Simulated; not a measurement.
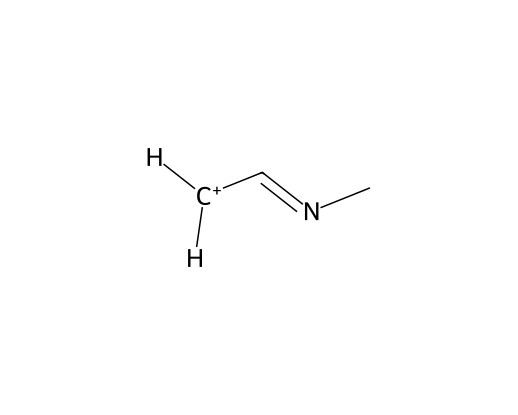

The drawing above gives the connectivity. Charge +1, singlet. The computed structure is the end point of a PBE0-D4/def2-TZVP optimisation. No frequency run is at hand to confirm it as a minimum.

What does the molecule look like in three dimensions?

It has 10 atoms: 3 carbon, 6 hydrogen and 1 nitrogen (C₃H₆N⁺). Its SMILES string is `[CH2+]/C=N/C`. It has no ring. Among its groups: imine. This geometry has Cs symmetry. Coordination: 2 C trigonal planar; 1 N bent; 1 C tetrahedral.

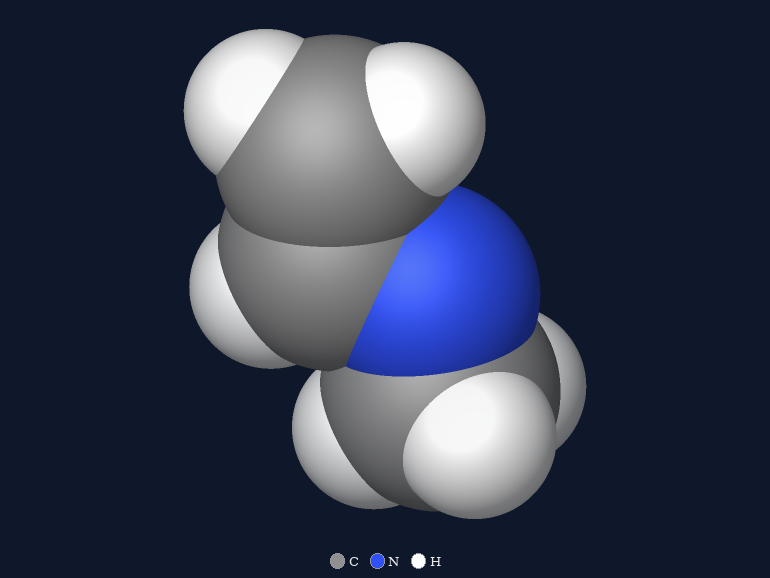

Time and hardware: the PBE0-D4/def2-TZVP relaxation behind this (10 atoms in its input) took 28 s on 2 threads of Arm Neoverse V1. The host was shared with other jobs. The program was a development build.
